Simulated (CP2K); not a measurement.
**ZnH2O (SMILES [OH][ZnH]): a first try and a second**

Aim: energy and gradient of ZnH2O at IPEA1-xTB.

The results are computed with CP2K 2026.2.

3 further runs of the same task are left out: 3 set aside as unsound or not needed.

## Step 1: The system as given

The species is ZnH2O (4 atoms), meant as a singlet with charge 0. As SMILES, `[OH][ZnH]`. The shape is that of a PBE0-D4/def2-TZVP optimisation.

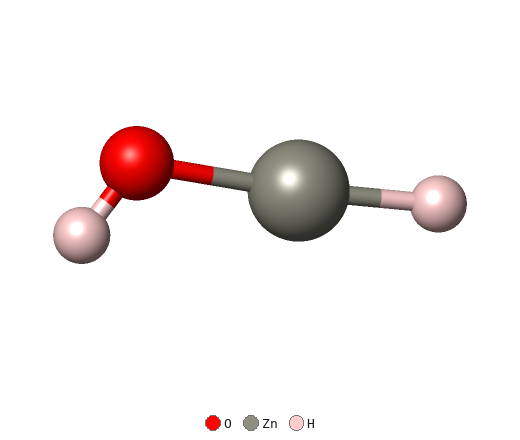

The structure, seen from a chosen angle (oxygen red, zinc grey, hydrogen pink).

## Step 2: The input as first written

molecule.pdb

```
HETATM    1 O    MOL A   1       0.383  -0.976   0.546  1.00  0.00           O
HETATM    2 Zn   MOL A   1       0.073   0.593  -0.221  1.00  0.00          ZN
HETATM    3 H    MOL A   1      -0.305  -1.640   0.499  1.00  0.00           H
HETATM    4 H    MOL A   1      -0.095   1.963  -0.844  1.00  0.00           H
END
```

gas.inp

```
&FORCE_EVAL
  METHOD Quickstep
  &DFT
    &QS
      METHOD XTB
      EPS_DEFAULT 1.0E-10
      &XTB
        GFN_TYPE TBLITE
        &TBLITE
          METHOD IPEA1
        &END
        CHECK_ATOMIC_CHARGES F
      &END
    &END
    &POISSON
      PERIODIC NONE
      POISSON_SOLVER ANALYTIC
    &END
    &SCF
      SCF_GUESS ATOMIC
      EPS_SCF 1.0E-07
      MAX_SCF 5
      ADDED_MOS 4
      IGNORE_CONVERGENCE_FAILURE T
      &DIAGONALIZATION
        ALGORITHM STANDARD
      &END
      &MIXING
        METHOD DIRECT_P_MIXING
        ALPHA 0.4
      &END
    &END
    &PRINT
      &MOMENTS
        PERIODIC F
        REFERENCE COM
        MAX_MOMENT 1
      &END
      &MO ON
        ENERGIES T
        OCCUPATION_NUMBERS T
        NDIGITS 6
        &EACH
          QS_SCF 0
        &END
        ADD_LAST NUMERIC
      &END
      &HIRSHFELD OFF
      &END
    &END
  &END
  &SUBSYS
    &CELL
      ABC 12.7 15.6 13.4
      PERIODIC NONE
    &END
    &TOPOLOGY
      COORD_FILE_NAME molecule.pdb
      COORD_FILE_FORMAT PDB
      CONN_FILE_FORMAT OFF
      &CENTER_COORDINATES
      &END
    &END
  &END
  &PRINT
    &FORCES ON
    &END
  &END
&END

&GLOBAL
  PROJECT_NAME gas
  RUN_TYPE ENERGY_FORCE
  PRINT_LEVEL MEDIUM
&END
```

Run with:

```sh
$ OMP_NUM_THREADS=1 cp2k.psmp gas.inp > gas.out
```

Output:

```text
CP2K| version string:                                       CP2K version 2026.2
 CP2K| Input file name                                                   gas.inp

[... 58 lines left out ...]
 xTB| tblite SCC mixer min weight:                                     1.000E+00
[... 120 lines left out ...]
  Step     Update method      Time    Convergence         Total energy    Change
[... 11 lines left out ...]
  Electrostatic energy:                                         0.53216965858474
[... 3 lines left out ...]
  Electronic entropic energy:                                  -0.00000000000000
[... 3 lines left out ...]
  Total energy (extrapolated to T->0):                         -6.11684480390663
[... 1 line left out ...]
 *** WARNING in qs_scf.F:700 :: SCF run NOT converged ***
[... 11 lines left out ...]
 TB_DIPOLE| Ref. Point [Bohr]      12.16392984      14.96673790      12.80539175
[... 2 lines left out ...]
 TB_DIPOLE| Derivative [a.u.]       0.00000000       0.00000000       0.00000000
[... 55 lines left out ...]
 -------------------------------------------------------------------------------
```

Wall time 0.89 s (1 thread of Intel Xeon 6975P-C (Granite Rapids), shared host); peak memory 0.19 GiB.

## Step 3: What went wrong

The run stopped without converging.

Cause: few scf steps. Among its listed settings the sound run differs in this, and the input shows the rest: iteration cap 150 in place of 5.

## Step 4: Second attempt

molecule.pdb is that of step 2.

gas.inp

```
&GLOBAL
    PROJECT_NAME gas
    RUN_TYPE ENERGY_FORCE
    PRINT_LEVEL MEDIUM
&END
&FORCE_EVAL
    METHOD Quickstep
    &DFT
        ! Quickstep
        &QS
            METHOD XTB
            EPS_DEFAULT 1.0E-10
            &XTB
                GFN_TYPE TBLITE
                &TBLITE
                    METHOD IPEA1
                &END
                CHECK_ATOMIC_CHARGES F
            &END
        &END
        ! no periodic images
        &POISSON
            PERIODIC NONE
            POISSON_SOLVER ANALYTIC
        &END
        &SCF
            SCF_GUESS ATOMIC
            EPS_SCF 1.0E-07
            MAX_SCF 150
            ADDED_MOS 4
            &DIAGONALIZATION
                ALGORITHM STANDARD
            &END
            &MIXING
                METHOD DIRECT_P_MIXING
                ALPHA 0.4
            &END
        &END
        ! extra output
        &PRINT
            &MOMENTS
                PERIODIC F
                REFERENCE COM
                MAX_MOMENT 1
            &END
            &MO ON
                ENERGIES T
                OCCUPATION_NUMBERS T
                NDIGITS 6
                &EACH
                    QS_SCF 0
                &END
                ADD_LAST NUMERIC
            &END
            &HIRSHFELD OFF
            &END
        &END
    &END
    ! structure
    &SUBSYS
        ! box in angstrom
        &CELL
            ABC 12.7 15.6 13.4
            PERIODIC NONE
        &END
        &TOPOLOGY
            COORD_FILE_NAME molecule.pdb
            COORD_FILE_FORMAT PDB
            CONN_FILE_FORMAT OFF
            &CENTER_COORDINATES
            &END
        &END
    &END
    ! extra output
    &PRINT
        &FORCES ON
        &END
    &END
&END
```

Run with:

```sh
$ OMP_NUM_THREADS=1 cp2k.psmp gas.inp > gas.out
```

Output:

```text
CP2K| version string:                                       CP2K version 2026.2
[...]
 GLOBAL| Method name                                                        CP2K
[...]
 GLOBAL| Run type                                                   ENERGY_FORCE
[...]
                             - Atoms:                                          4
[...]
                             - Spherical basis functions:                     13
[...]
 Number of electrons:                                                         10
[...]
  *** SCF run converged in    20 steps ***
[...]
  Fermi energy:                                                -0.29069216694650
[...]
 TB_DIPOLE| Moment [Debye]         -0.97163774       0.79459420      -0.75800337
 TB_DIPOLE| Derivative [a.u.]       0.00000000       0.00000000       0.00000000
[...]
 ENERGY| Total FORCE_EVAL ( QS ) energy [hartree]             -6.506359632816753
 FORCES| Atomic forces [hartree/bohr]
 FORCES|   Atom     x               y               z               |f|
 FORCES|      1 -1.55888857E-02  1.85445002E-02 -1.44745688E-02   2.82210026E-02
 FORCES|      2  2.82101457E-03 -1.27242258E-02  6.36108304E-03   1.45026695E-02
 FORCES|      3  9.57720589E-03 -3.41748184E-03  5.70804590E-03   1.16612110E-02
 FORCES|      4  3.19066526E-03 -2.40279254E-03  2.40543984E-03   4.66260631E-03
 FORCES| Sum     3.42607887E-17 -2.73218947E-17  4.77048956E-18
 FORCES| Total atomic force                                       4.40799857E-17
[...]
```

It took 0.91 s on 1 thread of Intel Xeon 6975P-C (Granite Rapids), shared host; peak memory 0.19 GiB.

## Step 5: Outcome

At IPEA1-xTB:

| quantity | value |
| --- | --- |
| total energy | -6.50636 Eh |
| dipole moment (from atomic charges alone) | 1.47 D |
| HOMO energy | -12.45 eV |
| LUMO energy | -7.00 eV |
| HOMO–LUMO gap | 5.46 eV |
| largest force on an atom | 1.451 eV/Å |

What this shows: The dipole comes from point charges on the atoms alone, without atomic dipoles, so it is partial. The largest force is 1.45 eV/Å: the shape isn't a stationary point for this species at this level.
